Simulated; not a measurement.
# Atoms in SnO

SnO, tetragonal, space group P4̄m2 (No. 115), a = 3.260 Å and c = 6.699 Å. This is the relaxed structure, by LDA.

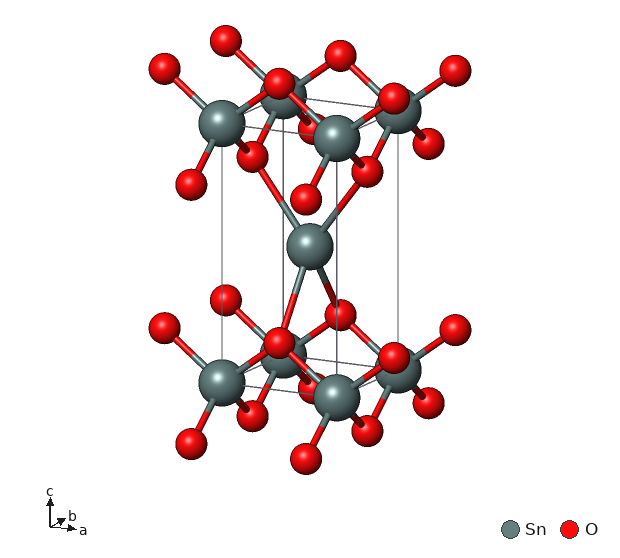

Thin lines mark the conventional cell. Atoms beyond the cell are drawn where they complete the neighbours of those inside.

Of the 2 Sn atoms in the cell, 1 has four O neighbours, 2.68 Å away. The other 1 has four O neighbours, 2.04 Å away, at the corners of a tetrahedron. Each O is bound to four Sn. Taken together, the bonds run through the whole crystal in three dimensions.

The conventional cell holds 2 formula units in 71.2 Å³, which makes a density of 6.28 g/cm³. The structure was constructed for the calculation and doesn't come from an experiment.

Run time: 2.4 min on 4 threads of Arm Neoverse V2, shared host (cell relaxation, LDA, SnO, 4 atoms, k-mesh 10×10×8, cutoff 420 eV).
